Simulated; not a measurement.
# GeI: what a guessed cell relaxes into, part 3 of 3

Where does this trial cell of GeI go when cell and atoms are let free?

DFT PBE, scalar-relativistic, plane waves, PAW. The steps go on from the part before.

## 4. Full relaxation

The end of the coarse run is made exact in the group found at a tolerance of 0.06 Å and reduced to its primitive cell.

input.yaml

```yaml
crystal:
  lattice:
    - [3.7762283524, 0.0, 0.0]
    - [0.0, 3.7762283524, 0.0]
    - [0.0, 0.0, 3.7762283524]
  atoms:
    - { symbol: Ge, position: [0.0, 0.0, 0.0] }
    - { symbol: I, position: [0.5, 0.5, 0.5] }
basis:
  ecutwfc: 420
kpoints:
  mp_grid: { grid: [14, 14, 14] }
hamiltonian:
  xc: pbe
scf:
  occupations: { method: gaussian, width: 0.1 }
output:
  forces: true
  stress: true
  eigenvalues: true
  write_density: true
  write_potential: true
  elf: true
  volumetric_format: npy
relax:
  adjacent_minimum: "off"
  f_tol: 0.01
  max_steps: 80
  cell: { stress_tol: 0.05 }
```

Command:

```
dft run input.yaml --threads 1 --pin off --max-ram 2048MiB --backend cpu --events-out ev --progress --plain --runs-dir out
```

Log, cut to the lines that bear on the results:

```text
Warning: RAYON_NUM_THREADS=1 ignored (pool sized by the plan → 1); use --threads N
[...]
Pseudopotentials: kind: paw
Pseudopotential: Ge, paw, valence charge 14, recommended cutoff 420 eV (normal), Ge.paw
Pseudopotential: I, paw, valence charge 17, recommended cutoff 420 eV (normal), I.paw
Functional definition: PBE
[...]
Crystal: 2 atoms, lattice volume = 53.849 Å³
[...]
  F+E_penalty+E_count = -11807.15706149 eV   max|allowed force component| = 3.484e-30 eV/Å   (the final SCF, on the basis selected at the relaxed cell)
  cell:  # Å, volume = 54.4778 Å³
    - [3.7908780642939397, 9.62964972193618e-35, 1.2839532962581572e-34]
    - [-3.209883240645393e-35, 3.7908780642939397, 0.0]
    - [1.2839532962581572e-34, 0.0, 3.7908780642939397]
  atoms:
    - { symbol: Ge, position: [-2.5899156740946648e-36, -4.6485665945288854e-37, -1.9922428262266653e-37] }
    - { symbol: I, position: [0.5, 0.5, 0.5] }
```

Run time: 14 s. Hardware: 1 thread of INTEL XEON PLATINUM 8581C at 2.30GHz (Emerald Rapids), shared host; peak memory 0.48 GiB.

Step by step:

| step | energy from step 1 (eV/cell) | largest force component (eV/Å) | pressure (GPa) | volume (Å³) |
| --- | --- | --- | --- | --- |
| 1 | 0.0000 | 0.0000 | 0.50 | 53.85 |
| 2 | -0.0010 | 0.0000 | 0.04 | 54.48 |
| 3 | -0.0011 | 0.0000 | 0.04 | 54.48 |

Step 1 is the start. Step 3 repeats the geometry before it on a plane-wave basis chosen anew for that cell, so its energy need not be comparable with the rows above.

|  | before | after | change |
| --- | --- | --- | --- |
| a (Å) | 3.776 | 3.791 | +0.4 % |
| b (Å) | 3.776 | 3.791 | +0.4 % |
| c (Å) | 3.776 | 3.791 | +0.4 % |
| volume (Å³/atom) | 26.92 | 27.24 | +1.2 % |
| shortest distance (Å) | 3.270 | 3.283 | +0.4 % |
| space group (0.01 Å) | Pm-3m | Pm-3m | same |

The run keeps the 48 symmetry operations of the start, so it could not have lowered the symmetry.

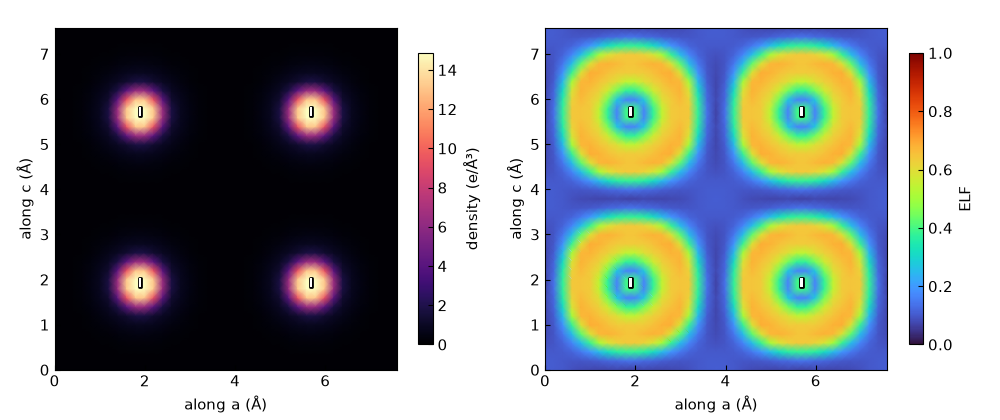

Density (left) and ELF (right) in a lattice plane of the grid's cell (edges 3.79 and 3.79 Å, at 0.500 of the third edge), which holds I. Only atoms in the plane are labelled; the density scale stops at 14.87 e/Å³. Both are smooth fields of the valence electrons: close to the nuclei they are not physical.

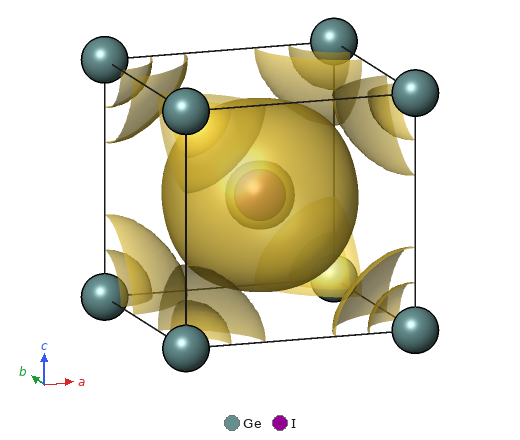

Surface of ELF = 0.40, drawn in one cell.

The highest ELF values outside the cores: 0.69 on the I–Ge line, 1.2 Å from I; 0.46 beside Ge, off the lines to its neighbours, 1.2 Å from Ge.

## 5. Changed: occupations.method methfessel_paxton

Edit input.yaml of step 4 so:

```diff
@@ -15,11 +15,7 @@
 scf:
-  occupations: { method: gaussian, width: 0.1 }
+  occupations: { method: methfessel_paxton, width: 0.1 }
 output:
   forces: true
+  eigenvalues: true
   stress: true
-  eigenvalues: true
-  write_density: true
-  write_potential: true
-  elf: true
-  volumetric_format: npy
 relax:
```

Command:

```
dft run input.yaml --threads 1 --pin off --max-ram 2048MiB --backend cpu --events-out ev --progress --plain --runs-dir out
```

Log, cut to the lines that bear on the results:

```text
Warning: RAYON_NUM_THREADS=1 ignored (pool sized by the plan → 1); use --threads N
[...]
[... 4 set-up lines as earlier in the session ...]
[...]
Crystal: 2 atoms, lattice volume = 53.849 Å³
[...]
  F+E_penalty+E_count = -11807.15404278 eV   max|allowed force component| = 2.399e-30 eV/Å   (the final SCF, on the basis selected at the relaxed cell)
  cell:  # Å, volume = 54.4512 Å³
    - [3.7902620341048263, 6.419766481290786e-35, -1.2839532962581572e-34]
    - [6.419766481290786e-35, 3.7902620341048263, -4.81482486096809e-35]
    - [-6.419766481290786e-35, -4.81482486096809e-35, 3.7902620341048263]
  atoms:
    - { symbol: Ge, position: [-2.324283297264443e-36, 3.984485652453331e-37, -2.6563237683022205e-37] }
    - { symbol: I, position: [0.5, 0.5, 0.5] }
```

It took 13 s on 1 thread of INTEL XEON PLATINUM 8581C at 2.30GHz (Emerald Rapids), shared host; peak memory 0.48 GiB.

```
    run     ending       energy change  pressure (GPa)  gap (eV)  force (eV/Å)  cycles  time
 step 4  converged                   0             0.0      0.00          0.00       -  14 s
variant  converged  0.0 meV/atom (σ→0)             0.0      0.00          0.00      18  13 s
```

Changing the smearing hardly moves the energy: 0.0 meV/atom.

## 6. Results

The summary covers parts 1 to 3. Changes of volume or cell count from the first structure of part 1.

| quantity | value |
| --- | --- |
| symmetry at the end (tolerance 0.05 Å) | space group Pm-3m (No. 221) |
| conventional cell | a = 3.791 Å, b = 3.791 Å, c = 3.791 Å, α = 90.00°, β = 90.00°, γ = 90.00° |
| volume | 27.24 Å³/atom |
| energy over the elements | +0.37 eV/atom |
| gap on the mesh | none (metal) |

What this shows: The symmetry goes from space group P4/mmm (No. 123) to space group Pm-3m (No. 221), and the volume per atom shrinks by 25.9 % from the first guess. The formation energy is positive, so the separate elements lie lower. No finished test with a distortion of lower symmetry is shown, so the end may be a saddle point. The runs treat I without spin-orbit coupling. The final runs have no spin polarisation, so no magnetic state was tried and one may lie lower.
